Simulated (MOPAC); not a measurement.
**BBr₂Cl: frequency calculation**

BBr₂Cl, computed with PM7-HH, closed shell, dispersion built in (MOPAC 23.2.5).

The geometry was optimised with PM7-HH.

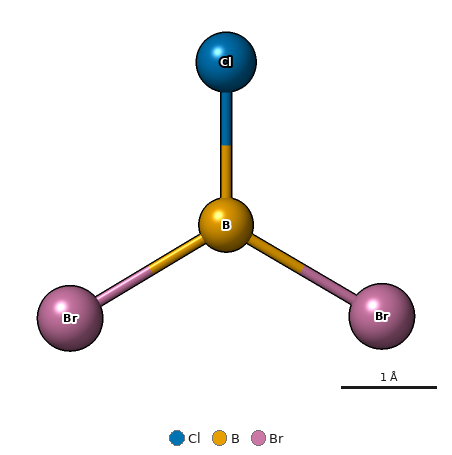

Figure 1. The input geometry (ball-and-stick view, seen on its broad side). Bond lengths as drawn: B–Br 1.92 Å and B–Cl 1.72 Å.

## Input (run.mop)
```
FORCE THERMO(200,600,200) CHARGE=0 PM7-HH THREADS=1 AUX(PRECISION=6)
BBr2Cl frequencies

Cl    -0.213367 +1    -1.646694 +1     0.614558 +1
B     -0.013736 +1    -0.050163 +1     0.015247 +1
Br     1.285992 +1     1.126786 +1     0.787830 +1
Br    -1.086667 +1     0.587374 +1    -1.438479 +1
```

Machine: 1 thread of Arm Neoverse N1, 98 GiB of memory available, shared host.

Run as:
```bash
mopac run.mop
```

## Log
```
MOPAC v23.2.5
PM7-HH CALCULATION RESULTS

 *  PM7        - The PM7 Hamiltonian to be used
 *
 *
 *
 *                 CHARGE ON SYSTEM = 0
 *
 *
 *
 *  FORCE      - FORCE CALCULATION SPECIFIED
 *  THREADS=1  - MULTI-THREADING NOT USED
 *  AUX        - OUTPUT AUXILIARY INFORMATION
 *  THERMO     - THERMODYNAMIC QUANTITIES TO BE CALCULATED
FORCE THERMO(200,600,200) CHARGE=0 PM7-HH THREADS=1 AUX(PRECISION=6)
 BBr2Cl frequencies

   ATOM   CHEMICAL          X               Y               Z
  NUMBER   SYMBOL      (ANGSTROMS)     (ANGSTROMS)     (ANGSTROMS)

     1      Cl         -0.21336700  *  -1.64669400  *   0.61455800  *
     2       B         -0.01373600  *  -0.05016300  *   0.01524700  *
     3      Br          1.28599200  *   1.12678600  *   0.78783000  *
     4      Br         -1.08666700  *   0.58737400  *  -1.43847900  *

          CARTESIAN COORDINATES

    NO.       ATOM           X           Y           Z

     1        Cl         -0.2134     -1.6467      0.6146
     2         B         -0.0137     -0.0502      0.0152
     3        Br          1.2860      1.1268      0.7878
     4        Br         -1.0867      0.5874     -1.4385

           Empirical Formula: Cl B Br2  =     4 atoms

      MOLECULAR POINT GROUP   :   C2v

      RHF CALCULATION, NO. OF DOUBLY OCCUPIED LEVELS = 12

          HEAT OF FORMATION =     -65.219959 KCALS/MOLE

          CARTESIAN COORDINATE DERIVATIVES

   NUMBER  ATOM         X            Y            Z

     1      Cl     -0.001003    -0.012661    -0.000567
     2       B     -0.009900    -0.027614     0.001563
     3      Br      0.023956     0.024554    -0.000499
     4      Br     -0.013056     0.015717    -0.000498

 DIPOLE           X         Y         Z       TOTAL
 POINT-CHG.    -0.035    -0.001     0.000     0.035
 HYBRID        -0.087     0.000     0.000     0.087
 SUM           -0.122    -0.000     0.000     0.122

          GRADIENT NORM =   0.05118

          MOLECULAR WEIGHT =  206.07

          ROTATIONAL CONSTANTS IN CM(-1)

          A =    0.07921832   B =    0.03879285   C =    0.02604079

           PRINCIPAL MOMENTS OF INERTIA IN UNITS OF 10**(-40)*GRAM-CM**2

          A =      353.3621   B =      721.5956   C =     1074.9577

          ORIENTATION OF MOLECULE IN FORCE CALCULATION

    NO.       ATOM         X         Y         Z

     1         Cl      -2.1782    0.0000    0.0000
     2          B      -0.4612    0.0000    0.0000
     3         Br       0.5146    1.6490    0.0000
     4         Br       0.5143   -1.6490   -0.0000

    FIRST DERIVATIVES WILL BE USED IN THE CALCULATION OF SECOND DERIVATIVES

          ESTIMATED TIME TO COMPLETE CALCULATION =        0.19 SECONDS

    FOR POINT-GROUP C2v  THERE ARE   4 UNIQUE SYMMETRY FUNCTIONS.

 STEP:   1 TIME =     0.02 SECS, INTEGRAL =      0.02 TIME LEFT: 172799.98
 STEP:   2 TIME =     0.02 SECS, INTEGRAL =      0.03 TIME LEFT: 172799.96
 STEP:   3 TIME =     0.01 SECS, INTEGRAL =      0.04 TIME LEFT: 172799.95
 STEP:   4 TIME =     0.02 SECS, INTEGRAL =      0.05 TIME LEFT: 172799.94
 STEP:   5 TIME =     0.02 SECS, INTEGRAL =      0.07 TIME LEFT: 172799.92
 STEP:   6 TIME =     0.01 SECS, INTEGRAL =      0.08 TIME LEFT: 172799.91
 STEP:   7 TIME =     0.02 SECS, INTEGRAL =      0.09 TIME LEFT: 172799.90
 STEP:   8 TIME =     0.02 SECS, INTEGRAL =      0.11 TIME LEFT: 172799.88
 STEP:   9 TIME =     0.01 SECS, INTEGRAL =      0.12 TIME LEFT: 172799.88
 STEP:  10                       INTEGRAL =      0.12 TIME LEFT: 172799.88
 STEP:  11                       INTEGRAL =      0.12 TIME LEFT: 172799.88
 STEP:  12                       INTEGRAL =      0.12 TIME LEFT: 172799.88

(To convert to Hartree/Bohr^2, multiply by (10^(-21) x N x a0^2)/(4.184 x 627.51) =  0.0642)

           FORCE MATRIX IN MILLIDYNES/ANGSTROM

                 Cl  1       B  2      Br  3      Br  4
 ------------------------------------------------------
    Cl    1   3.833684
     B    2   2.915806   5.587867
    Br    3   0.657484   2.253210   3.174706
    Br    4   0.657777   2.253940   0.619714   3.174706

          HEAT OF FORMATION =     -65.219959 KCALS/MOLE

          ZERO POINT ENERGY       3.867 KCAL/MOL

           NORMAL COORDINATE ANALYSIS (Total motion = 1 Angstrom)

   Root No.       1         2         3         4         5         6

                 1 A1      1 B2      1 B1      2 A1      2 B2      3 A1

                 156.6     184.0     339.8     361.7     780.2     882.9

           1    0.2589    0.0001   -0.0000    0.4053   -0.0000   -0.1781
           2   -0.0001    0.4670    0.0000   -0.0000   -0.0100    0.0000
           3   -0.0000    0.0000   -0.0923   -0.0000   -0.0000    0.0000
           4    0.2622   -0.0000    0.0000    0.2216    0.0002    0.7748
           5   -0.0001   -0.1580   -0.0000   -0.0000    0.8620   -0.0002
           6   -0.0000   -0.0000    0.8356   -0.0000    0.0000   -0.0000
           7   -0.0751   -0.1629   -0.0000   -0.1049   -0.0309   -0.0129
           8    0.2274   -0.0929    0.0000   -0.1543   -0.0561   -0.0197
           9    0.0000    0.0000   -0.0360   -0.0000    0.0000    0.0000
          10   -0.0752    0.1628   -0.0000   -0.1049    0.0309   -0.0129
          11   -0.2274   -0.0929    0.0000    0.1543   -0.0561    0.0197
          12   -0.0000   -0.0000   -0.0360    0.0000   -0.0000    0.0000

           MASS-WEIGHTED COORDINATE ANALYSIS (NORMAL COORDINATES)

   Root No.       1         2         3         4         5         6

                 1 A1      1 B2      1 B1      2 A1      2 B2      3 A1

                 156.6     184.0     339.8     361.7     780.2     882.9

           1    0.4398    0.0001   -0.0000    0.6990   -0.0000   -0.3820
           2   -0.0001    0.7535    0.0000   -0.0001   -0.0201    0.0001
           3   -0.0000    0.0000   -0.1937   -0.0000   -0.0000    0.0000
           4    0.2459   -0.0000    0.0000    0.2110    0.0002    0.9179
           5   -0.0000   -0.1408   -0.0000   -0.0000    0.9613   -0.0002
           6   -0.0000   -0.0000    0.9679   -0.0000    0.0000   -0.0000
           7   -0.1916   -0.3945   -0.0000   -0.2716   -0.0937   -0.0416
           8    0.5800   -0.2250    0.0000   -0.3995   -0.1701   -0.0635
           9    0.0000    0.0000   -0.1135   -0.0000    0.0000    0.0000
          10   -0.1918    0.3944   -0.0000   -0.2716    0.0936   -0.0415
          11   -0.5799   -0.2251    0.0000    0.3996   -0.1701    0.0635
          12   -0.0000   -0.0000   -0.1135    0.0000   -0.0000    0.0000

          DESCRIPTION OF VIBRATIONS

 VIBRATION          1    1A1         ATOM PAIR     ENERGY CONTRIBUTION    RADIAL
 FREQUENCY           156.64         Cl1 -- Br3         +19.7% (134.3%)      7.5%
 TRANSITION DIPOLE   0.4338         Cl1 -- Br4         +19.7% (134.3%)      7.6%
 TRAVEL (Ang.)       0.1350         B 2 -- Br3         +18.2% (129.3%)     14.5%
 REDUCED MASS       23.6060         B 2 -- Br4         +18.2% (129.3%)     14.5%
 EFFECTIVE MASS     91.1766         Br3 -- Br4         +14.7% (116.2%)    100.0%
 FORCE CONSTANT      0.3413

 VIBRATION          2    1B2         ATOM PAIR     ENERGY CONTRIBUTION    RADIAL
 FREQUENCY           183.95         Cl1 -- Br4         +23.4% ( 91.6%)     64.5%
 TRANSITION DIPOLE   0.4088         Cl1 -- Br3         +23.4% ( 91.6%)     64.5%
 TRAVEL (Ang.)       0.1418         Cl1 -- B 2         +21.0% ( 86.8%)      0.0%
 REDUCED MASS       18.2279         Br3 -- Br4         +16.1% ( 76.0%)      0.0%
 EFFECTIVE MASS     62.6592
 FORCE CONSTANT      0.3634

 VIBRATION          3    1B1         ATOM PAIR     ENERGY CONTRIBUTION    RADIAL
 FREQUENCY           339.76         Cl1 -- B 2         +34.4% ( 97.4%)      0.0%
 TRANSITION DIPOLE   1.4188         B 2 -- Br3         +32.7% ( 95.0%)      0.0%
 TRAVEL (Ang.)       0.1441         B 2 -- Br4         +32.7% ( 95.0%)      0.0%
 REDUCED MASS        9.5619
 EFFECTIVE MASS     12.4855
 FORCE CONSTANT      0.6503

 VIBRATION          4    2A1         ATOM PAIR     ENERGY CONTRIBUTION    RADIAL
 FREQUENCY           361.73         Cl1 -- Br4         +27.1% ( 94.4%)     97.5%
 TRANSITION DIPOLE   0.7167         Cl1 -- Br3         +27.1% ( 94.4%)     97.5%
 TRAVEL (Ang.)       0.1041         B 2 -- Br4         +13.6% ( 66.9%)     88.6%
 REDUCED MASS       17.1932         B 2 -- Br3         +13.6% ( 66.9%)     88.6%
 EFFECTIVE MASS     53.0602         Cl1 -- B 2         +10.3% ( 58.4%)    100.0%
 FORCE CONSTANT      1.3255

 VIBRATION          5    2B2         ATOM PAIR     ENERGY CONTRIBUTION    RADIAL
 FREQUENCY           780.16         B 2 -- Br4         +34.0% ( 96.3%)     80.9%
 TRANSITION DIPOLE   5.6857         B 2 -- Br3         +34.0% ( 96.3%)     81.0%
 TRAVEL (Ang.)       0.0956         Cl1 -- B 2         +31.4% ( 92.5%)      0.0%
 REDUCED MASS        9.4601         Br3 -- Br4          +0.3% (  8.3%)      0.0%
 EFFECTIVE MASS     13.8386
 FORCE CONSTANT      3.3924

 VIBRATION          6    3A1         ATOM PAIR     ENERGY CONTRIBUTION    RADIAL
 FREQUENCY           882.90         Cl1 -- B 2         +39.0% ( 98.9%)    100.0%
 TRANSITION DIPOLE   6.1626         B 2 -- Br3         +29.1% ( 85.4%)     31.9%
 TRAVEL (Ang.)       0.0952         B 2 -- Br4         +29.1% ( 85.4%)     31.9%
 REDUCED MASS        8.4340         Cl1 -- Br4          +1.3% ( 18.3%)     55.2%
 EFFECTIVE MASS     14.0372
 FORCE CONSTANT      3.8736

      SYMMETRY NUMBER FOR POINT-GROUP C2v =  2

          SYSTEM IS A GROUND STATE

 BBr2Cl frequencies

          MOLECULE IS NOT LINEAR

          THERE ARE  6 GENUINE VIBRATIONS IN THIS SYSTEM
          THIS THERMODYNAMICS CALCULATION IS LIMITED TO
          MOLECULES WHICH HAVE NO INTERNAL ROTATIONS

                    CALCULATED THERMODYNAMIC PROPERTIES
                                          *
   TEMP. (K)   PARTITION FUNCTION   H.O.F.    ENTHALPY  HEAT CAPACITY ENTROPY
                                   KCAL/MOL   CAL/MOLE    CAL/K/MOL  CAL/K/MOL

 298.00  VIB.     0.4996D+01                  1304.8463     8.1096     7.5752
         ROT.     0.2953D+06                   888.2803     2.9808    28.0111
         INT.     0.1475D+07                  2193.1266    11.0904    35.5863
         TRA.     0.2860D+28                  1480.4672     4.9680    41.8711
         TOT.                      -65.220    3673.5938    16.0584    77.4574

 200.00  VIB.     0.2397D+01                   593.2376     6.2800     4.7038
         ROT.     0.1624D+06                   596.1613     2.9808    26.8225
         INT.     0.3893D+06                  1189.3989     9.2608    31.5263
         TRA.     0.1572D+28                   993.6021     4.9680    39.8899
         TOT.                      -66.711    2183.0010    14.2288    71.4162

 400.00  VIB.     0.1038D+02                  2198.6418     9.3210    10.1459
         ROT.     0.4592D+06                  1192.3226     2.9808    28.8886
         INT.     0.4766D+07                  3390.9643    12.3018    39.0345
         TRA.     0.4447D+28                  1987.2043     4.9680    43.3335
         TOT.                      -63.515    5378.1686    17.2698    82.3680

 600.00  VIB.     0.3723D+02                  4203.3712    10.5495    14.1934
         ROT.     0.8437D+06                  1788.4838     2.9808    30.0972
         INT.     0.3141D+08                  5991.8550    13.5303    44.2907
         TRA.     0.8171D+28                  2980.8064     4.9680    45.3479
         TOT.                      -59.921    8972.6614    18.4984    89.6385

   *: NOTE: HEATS OF FORMATION ARE RELATIVE TO THE
            ELEMENTS IN THEIR STANDARD STATE AT 298K
              (=  Standard Enthalpy of Formation).

            Hvib:  Zero-point energy is not included.
                   frequencies of less than zero cm-1 are not included.
            Hrot = (3/2)RT
            Htra = (3/2)RT + pV = (5/2)RT

            Heat capacity is Cp, not Cv

           FORCE CONSTANT IN CARTESIAN COORDINATES (Millidynes/A)

    ATOM   CHEMICAL       X               Y               Z
   NUMBER   SYMBOL  FORCE CONSTANT  FORCE CONSTANT  FORCE CONSTANT

      1      Cl        3.811012        0.406695        0.091749
      2       B        4.229566        3.586828        0.688624
      3      Br        1.059729        2.429387        0.070514
      4      Br        1.058763        2.430353        0.070514

 *                    *
 * JOB ENDED NORMALLY *
 *                    *

 TOTAL JOB TIME:             0.13 SECONDS

 == MOPAC DONE ==
```

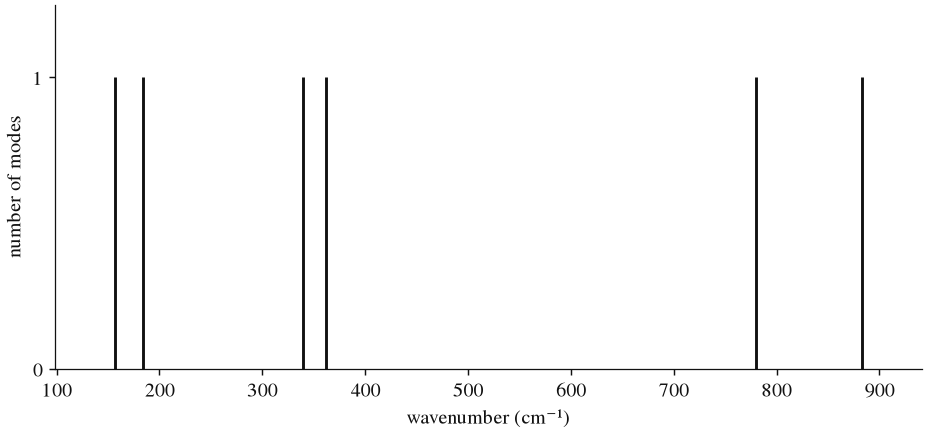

Figure 2. Harmonic vibrational wavenumbers from the force constants; neighbouring modes closer than 3 cm⁻¹ are counted in one stick. 6 modes from 157 to 883 cm⁻¹, none imaginary.

## Results in brief

```json
{"quantity": "outcome", "value": "converged"}
{"quantity": "heat of formation", "value": "−65.22 kcal/mol"}
{"quantity": "basis functions", "value": "31"}
{"quantity": "zero-point energy", "value": "0.006163 hartree"}
{"quantity": "wavenumbers, lowest and highest", "value": "157 and 883 cm⁻¹"}
{"quantity": "peak memory", "value": "0.091 GiB"}
```

## Notes

MOPAC's energies along a path are heats of formation.
